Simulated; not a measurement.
# A two-dimensional sheet of GaN of the honeycomb type: a line through an energy map

Aim: follow the energy of a two-dimensional sheet of GaN of the honeycomb type (2 atoms in the cell) along one coordinate, lattice constant a of the sheet (both vectors scaled alike), with the other held at buckling: height of Ga1 above N2 = 0.143 Å.

Computed with an electronic-structure code (DFT LDA, scalar-relativistic, plane waves, PAW, unless a step's input says otherwise).

28 further runs of the same task are left out: 28 set aside as unsound or not needed.

## Step 1: Starting point

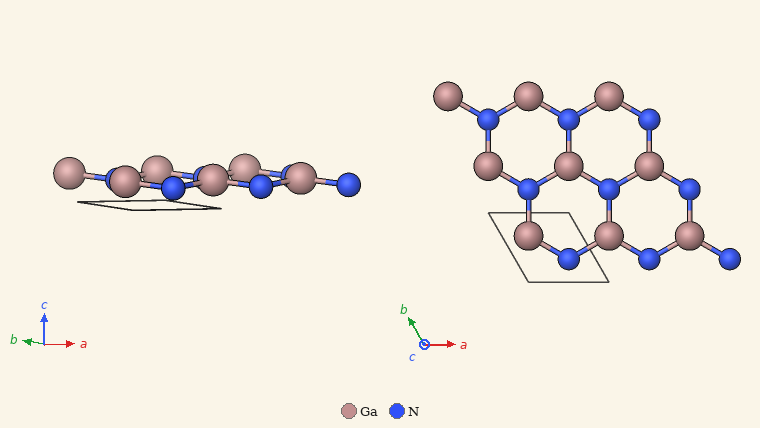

Start, viewed from the side (left, normal up) and from above (right); gallium pink, nitrogen blue; 3×3 surface cells (two deep in side views), with atoms on the cell's edges repeated; the outline under the slab is one cell, and the vacuum is left out.

Structure file:

```cif
data_structure
_symmetry_space_group_name_H-M 'P3m1'
_symmetry_Int_Tables_number 156
_cell_length_a 2.9170
_cell_length_b 2.9170
_cell_length_c 28.0000
_cell_angle_alpha 90.000
_cell_angle_beta 90.000
_cell_angle_gamma 120.000
_cell_volume 206.33
loop_
_atom_site_label
_atom_site_type_symbol
_atom_site_symmetry_multiplicity
_atom_site_Wyckoff_symbol
_atom_site_fract_x
_atom_site_fract_y
_atom_site_fract_z
_atom_site_occupancy
Ga1 Ga 1 b 0.33333 0.66667 0.50255 1
N1 N 1 c 0.66667 0.33333 0.49745 1
```

This is the geometry of the first run shown, built on a cell relaxed beforehand with the same method.

## Step 2: Plan of the line

Atoms count from 1 in the order of the input.

The lattice constant and the buckling of a sheet are varied, nothing relaxed.

- lattice constant a of the sheet (both vectors scaled alike): 8 values from 2.917 to 3.343 Å
- buckling: height of Ga1 above N2: 8 values from 0.000 to 1.000 Å

Nothing else is relaxed. Points are written as (first, second).

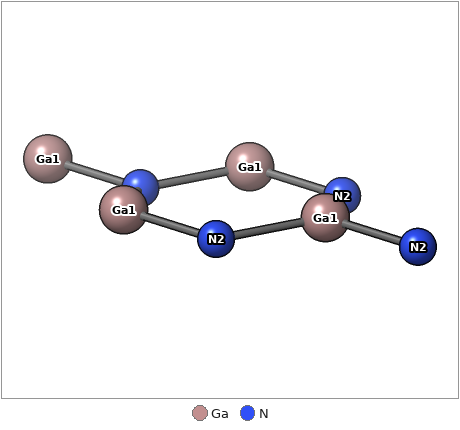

The geometry at (2.917 Å, 0.143 Å).

## Step 3: The run at (2.917 Å, 0.143 Å)

Along c the cell is not periodic, so the sheet has no images above or below.

Contents of input.yaml:

```yaml
crystal:
  lattice:
    - [2.917, 0.0, 0.0]
    - [-1.4585, 2.5261961029, 0.0]
    - [0.0, 0.0, 28.0]
  atoms:
    - { symbol: Ga, position: [0.3333333333, 0.6666666667, 0.5025535714] }
    - { symbol: "N", position: [0.6666666667, 0.3333333333, 0.4974464286] }
  periodic: [true, true, false]
basis:
  ecutwfc: 420
kpoints:
  mp_grid: { grid: [12, 12, 1] }
hamiltonian:
  xc: lda
scf:
  occupations: { method: gaussian, width: 0.02 }
output:
  forces: true
  stress: true
  eigenvalues: true
```

The run is started by

```console
dft run input.yaml --threads 4 --pin off --max-ram 12288MiB --backend cpu --events-out ev --progress --plain --runs-dir out
```

The program printed, cut to the lines that bear on the results:

```text
Warning: RAYON_NUM_THREADS=4 ignored (pool sized by the plan → 4); use --threads N
[...]
Pseudopotentials: kind: paw
Pseudopotential: Ga, paw, valence charge 13, recommended cutoff 420 eV (normal), Ga.paw
Pseudopotential: N, paw, valence charge 5, recommended cutoff 420 eV (normal), N.paw
Functional definition: SPW92
[...]
Crystal: 2 atoms, lattice volume = 206.330 Å³
Basis set: ecut = 420 eV, 3993 PW (Γ)
Bands: 13, of which v1, the nominal top of the filled ones, is band 9 counted from 1 (8 counted from 0)
Symmetry: 6 space group operations
Space group: P3m1 (ITA 156), of the structure as read, at distance tolerance 5.9e-5 Å
k-points: 19 of 144 (time reversal used)
[...]
SCF iter   1: F=—  HF=-4080.238267 eV  |F-HF|=—  |Δ(HF+E_count)|=         —  Δρ=4.67e-3  dr2=4.46e-2  ethr=1.77e-3  ⟨swp⟩=10.1  Hψ=2127  notcnv=0
[...]
SCF iter   7: F=-4080.227491 eV  HF=-4080.227491 eV  |F-HF|=1.43e-8  |Δ(HF+E_count)|=   5.47e-6  Δρ=5.35e-6  dr2=3.78e-8  ethr=5.56e-10  ⟨swp⟩=10.5  Hψ=2039  notcnv=0
[...]
SCF converged after 7 iterations
Free energy (F): -4080.227491 eV
[...]
E sigma→0 (E₀):  -4080.227491 eV
Fermi energy:    -3.659521 eV
[...]
--- Forces (eV/Å), atoms counted from 1 ---
  atom   1  Ga    -0.00000000    -0.00000000    -0.07387676
  atom   2  N      0.00000000     0.00000000     0.07389994
[...]
--- 2D stress c σ (N/m, compression-positive) ---
       25.166224       0.000000       0.000000
       -0.000000      25.166224       0.000000
        0.000000       0.000000       0.000000
  P = ½ c Tr σ = 25.1662 N/m
--- Band table (eV; the first three rows and the last of 19) ---
  k-point 0: bands = ["-22.0852", "-19.0411", "-19.0411", "-18.2415", "-18.2415", "-17.6019", "-9.1793", "-4.9134", "-4.9134", "-2.4057 (-2.4057°)", "-0.5405 (-0.5754°?)", "-0.1163", "0.4665"]
[...]
  ° read free of the cell's end (the report's vacuum.weakly_bound_levels)
  °? not known for the slab's own: over its row's bound_up_to_ev there, or no deeper under its free states than its continued_xc_part_ev in size
```

Run time: 0.9 s. Hardware: 4 threads of AMD EPYC 9R45 (Zen 5), shared host; peak memory 0.46 GiB.

From the log: gap on the mesh 2.51 eV; ionisation potential 4.39 eV (top face), 5.43 eV (bottom face); electron affinity 1.89 eV (top face), 2.92 eV (bottom face).

## Step 4: Grid point (3.039 Å, 0.143 Å)

input.yaml, as its differences from that of step 3:

```diff
@@ -2,4 +2,4 @@
   lattice:
-    - [2.917, 0.0, 0.0]
-    - [-1.4585, 2.5261961029, 0.0]
+    - [3.039, 0.0, 0.0]
+    - [-1.5195, 2.6318512021, 0.0]
     - [0.0, 0.0, 28.0]
```

The run is started by

```console
dft run input.yaml --threads 4 --pin off --max-ram 12288MiB --backend cpu --events-out ev --progress --plain --runs-dir out
```

The program printed:

```text
Warning: RAYON_NUM_THREADS=4 ignored (pool sized by the plan → 4); use --threads N
Engine: dft, x86_64-unknown-linux-gnu
[... 4 set-up lines as earlier in the session ...]
  exchange = slater_x
  correlation = pw_c
Crystal: 2 atoms, lattice volume = 223.949 Å³
Basis set: ecut = 420 eV, 4341 PW (Γ)
Bands: 13, of which v1, the nominal top of the filled ones, is band 9 counted from 1 (8 counted from 0)
[... 1 set-up line as earlier in the session ...]
Space group: P3m1 (ITA 156), of the structure as read, at distance tolerance 6.1e-5 Å
k-points: 19 of 144 (time reversal used)
Non-local potential: Ga, projectors of the file, l = 0: 2, l = 1: 2, l = 2: 3, l = 3: 1
Non-local potential: N, projectors of the file, l = 0: 2, l = 1: 2, l = 2: 1
PAW form: soft (Blöchl's): semilocal exchange-correlation on the pseudo side does not see the compensation charge
PAW frozen core: Ga, regenerated for the run's functional, and the local potential with it (the file was generated under x = pbe(κ = 0.804, μ = 0.2195149727645171), c = pbe(β = 0.06672455060314922))
PAW frozen core: N, regenerated for the run's functional, and the local potential with it (the file was generated under x = pbe(κ = 0.804, μ = 0.2195149727645171), c = pbe(β = 0.06672455060314922))
PAW one-centre angular grid: Ga, 590 points (default); XC on 64 Gauss nodes
PAW one-centre angular grid: N, 110 points (default); XC on 64 Gauss nodes
Initial density: superposition of atomic densities (neutral atoms: chi_scale 0, normalization atom), corrected by the library's trained network
Initial wavefunctions: pseudopotential atomic-orbital guess
Functional: x = slater, c = lda
SCF iter   1: F=—  HF=-4080.897444 eV  |F-HF|=—  |Δ(HF+E_count)|=         —  Δρ=4.53e-3  dr2=4.63e-2  ethr=1.77e-3  ⟨swp⟩=9.2  Hψ=2029  notcnv=0
preconditioner: auto → none  [insulator: Δε(μ)=2.566 eV  Ē_g=16.405 eV  σ=0.020 eV  W_gap=1.00  n_scr=14 (ndim 8)  ℏωp=10.5 eV  f_vac=0.843  D(μ)=0.00/eV (n_scr^D=0)  ε∞_Penn≈1.4]
SCF iter   2: F=—  HF=-4080.888772 eV  |F-HF|=—  |Δ(HF+E_count)|=   8.67e-3  Δρ=2.53e-3  dr2=1.28e-2  ethr=2.57e-4  ⟨swp⟩=3.5  Hψ=735  notcnv=0
SCF iter   3: F=—  HF=-4080.885666 eV  |F-HF|=—  |Δ(HF+E_count)|=   3.11e-3  Δρ=7.32e-4  dr2=1.06e-3  ethr=7.10e-5  ⟨swp⟩=3.3  Hψ=574  notcnv=0
SCF iter   4: F=—  HF=-4080.885838 eV  |F-HF|=—  |Δ(HF+E_count)|=   1.72e-4  Δρ=2.69e-4  dr2=3.89e-4  ethr=5.89e-6  ⟨swp⟩=3.8  Hψ=598  notcnv=0
SCF iter   5: F=—  HF=-4080.885847 eV  |F-HF|=—  |Δ(HF+E_count)|=   8.91e-6  Δρ=6.19e-5  dr2=5.97e-6  ethr=2.16e-6  ⟨swp⟩=3.9  Hψ=546  notcnv=0
SCF iter   6: F=—  HF=-4080.885884 eV  |F-HF|=—  |Δ(HF+E_count)|=   3.75e-5  Δρ=1.92e-5  dr2=7.06e-7  ethr=3.31e-8  ⟨swp⟩=3.5  Hψ=605  notcnv=0
SCF iter   7: F=-4080.885892 eV  HF=-4080.885892 eV  |F-HF|=2.21e-9  |Δ(HF+E_count)|=   7.92e-6  Δρ=6.80e-6  dr2=7.69e-8  ethr=5.56e-10  ⟨swp⟩=14.8  Hψ=1861  notcnv=0
SCF 1 converged in 7 iterations: F = -4080.885892 eV  dr2 = 7.69e-8
SCF converged after 7 iterations
Free energy (F): -4080.885892 eV
Harris-Foulkes:  -4080.885892 eV  (|F-HF|=2.21e-9)
Internal energy: -4080.885892 eV  (E = F + TS)
E sigma→0 (E₀):  -4080.885892 eV
Fermi energy:    -4.116137 eV
--- Per-component energies (eV) ---
  E_band       = -274.777673
  E_kinetic    = 249.825789
  E_local      = -25682.650402  (includes V_loc(G=0)·N_el)
  E_nonlocal   = 476.639783
  E_hartree    = 12625.946124
  E_xc         = -128.637019
  E_vxc        = -135.054724  (∫ρ·V_xc dr)
  E_paw        = -2032.235831  (= ΣΔE_a)
  E_vpaw       = -435.426966  (= ΣTr[D̂ρ^β])
  E_aug_tail   = -0.000034  (compensation charges beyond the density's cutoff)
  E_ewald      = 10408.417173
  E_core_change = 1.808524  (= ΣΔE_core)
  E_smearing   = -0.000000  (= −TS)
  E_closure    = 0.000000  (closes the sum)
  Σ components = -4080.885892   (vs F -4080.885892, Δ=0.00e0)
--- Forces (eV/Å), atoms counted from 1 ---
  atom   1  Ga    -0.00000000     0.00000000    -0.42911280
  atom   2  N      0.00000000    -0.00000000     0.42910411
  max |Σ_I F_I| component: 8.69e-6 eV/Å
--- 2D stress c σ (N/m, compression-positive) ---
        9.537683       0.000000       0.000000
        0.000000       9.537683       0.000000
        0.000000       0.000000       0.000000
  P = ½ c Tr σ = 9.5377 N/m
--- Band table (eV; the first three rows and the last of 19) ---
  k-point 0: bands = ["-21.5052", "-19.0521", "-19.0521", "-18.5295", "-18.5295", "-17.8624", "-8.7939", "-5.4594", "-5.4594", "-2.7729", "-0.6547 (-0.6623°)", "-0.1250", "0.3409"]
  k-point 1: bands = ["-21.4334", "-19.0500", "-19.0227", "-18.5443", "-18.5312", "-17.8304", "-8.6619", "-6.0685", "-5.6377", "-2.4525", "-0.4815 (-0.4902°)", "0.0098", "0.5094"]
  k-point 2: bands = ["-21.2411", "-19.0324", "-18.9411", "-18.5836", "-18.5355", "-17.7273", "-8.2851", "-7.3806", "-6.0968", "-1.8586 (-1.8586°)", "-0.0310 (-0.0374°)", "0.3941", "0.9691"]
  k-point 18: bands = ["-20.5037", "-18.8139", "-18.7003", "-18.6492", "-18.5517", "-15.9945", "-11.3824", "-10.4060", "-5.6179", "-0.3930", "3.1382", "3.1961", "4.8706"]
  ° read free of the cell's end (the report's vacuum.weakly_bound_levels)
```

Wall time 0.78 s (4 threads of AMD EPYC 9R45 (Zen 5), shared host); peak memory 0.47 GiB.

Read from this run: gap on the mesh 2.69 eV; ionisation potential 4.98 eV (top face), 5.94 eV (bottom face); electron affinity 2.30 eV (top face), 3.25 eV (bottom face).

## Step 5: Point (3.100 Å, 0.143 Å)

input.yaml, as its differences from that of step 4:

```diff
@@ -2,4 +2,4 @@
   lattice:
-    - [3.039, 0.0, 0.0]
-    - [-1.5195, 2.6318512021, 0.0]
+    - [3.1, 0.0, 0.0]
+    - [-1.55, 2.6846787517, 0.0]
     - [0.0, 0.0, 28.0]
```

The run is started by

```console
dft run input.yaml --threads 4 --pin off --max-ram 12288MiB --backend cpu --events-out ev --progress --plain --runs-dir out
```

The program printed, cut to the lines that bear on the results:

```text
Warning: RAYON_NUM_THREADS=4 ignored (pool sized by the plan → 4); use --threads N
[...]
[... 4 set-up lines as earlier in the session ...]
[...]
Crystal: 2 atoms, lattice volume = 233.030 Å³
Basis set: ecut = 420 eV, 4521 PW (Γ)
Bands: 13, of which v1, the nominal top of the filled ones, is band 9 counted from 1 (8 counted from 0)
[... 1 set-up line as earlier in the session ...]
Space group: P3m1 (ITA 156), of the structure as read, at distance tolerance 6.2e-5 Å
k-points: 19 of 144 (time reversal used)
[...]
SCF iter   1: F=—  HF=-4081.032330 eV  |F-HF|=—  |Δ(HF+E_count)|=         —  Δρ=4.62e-3  dr2=5.20e-2  ethr=1.77e-3  ⟨swp⟩=8.9  Hψ=1978  notcnv=0
[...]
SCF iter   7: F=-4081.019281 eV  HF=-4081.019281 eV  |F-HF|=2.81e-7  |Δ(HF+E_count)|=   6.93e-6  Δρ=5.36e-6  dr2=5.18e-8  ethr=5.56e-10  ⟨swp⟩=9.7  Hψ=1808  notcnv=0
[...]
SCF converged after 7 iterations
Free energy (F): -4081.019281 eV
[...]
E sigma→0 (E₀):  -4081.019281 eV
Fermi energy:    -4.337782 eV
[...]
--- Forces (eV/Å), atoms counted from 1 ---
  atom   1  Ga     0.00000000    -0.00000000    -0.53687456
  atom   2  N      0.00000000     0.00000000     0.53691242
[...]
--- 2D stress c σ (N/m, compression-positive) ---
        3.866037       0.000000       0.000000
        0.000000       3.866037       0.000000
        0.000000       0.000000       0.000000
  P = ½ c Tr σ = 3.8660 N/m
--- Band table (eV; the first three rows and the last of 19) ---
  k-point 0: bands = ["-21.2519", "-19.0925", "-19.0925", "-18.6785", "-18.6785", "-17.9882", "-8.6180", "-5.6781", "-5.6781", "-3.0254", "-0.7263 (-0.7297°)", "-0.1247", "0.2669"]
[...]
  ° read free of the cell's end (the report's vacuum.weakly_bound_levels)
```

It took 0.79 s on 4 threads of AMD EPYC 9R45 (Zen 5), shared host; peak memory 0.49 GiB.

Read from this run: gap on the mesh 2.62 eV; ionisation potential 5.19 eV (top face), 6.11 eV (bottom face); electron affinity 2.57 eV (top face), 3.48 eV (bottom face).

(Continued in part 2 of 2.)
